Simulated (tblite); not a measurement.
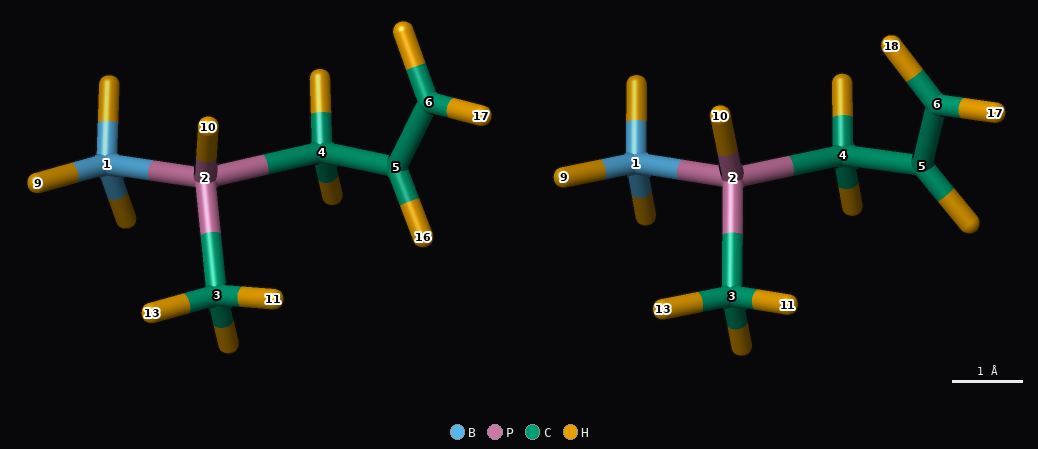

Two geometries of C4H12BP, drawn at one scale. One is the start of a relaxation, the other its converged end. Style: stick. Shown at a tilt.

Method: GFN2-xTB geometry optimisation, gas phase (tblite 0.8.0). 

Which one is relaxed?

Answer. The left one is the relaxed one. Over 98 geometry steps the energy falls by 9.19 kcal/mol. The largest moves after the best rigid fit, 0.54 Å, are those of H atoms. By element the largest moves are H 0.54 Å, B 0.19 Å, C 0.17 Å, P 0.15 Å. Near-neighbour distances that change, for instance: B–P 1.876 → 1.912 Å, C–H 1.125 → 1.089 Å, C–P 1.822 → 1.851 Å, C–C 1.512 → 1.490 Å. Among the angles between lasting bonds that change: B–P–H 109.1° → 121.4°, C–P–H 109.9° → 98.7°, C–P–H 108.4° → 99.2°. Groups turn about C–C by about 25°.

Cost: the GFN2-xTB geometry optimisation behind this (18 atoms in its input) needed 0.54 s on one thread of Arm Neoverse V1, with a peak memory of 0.24 GiB. The host was shared, so the time is rough.
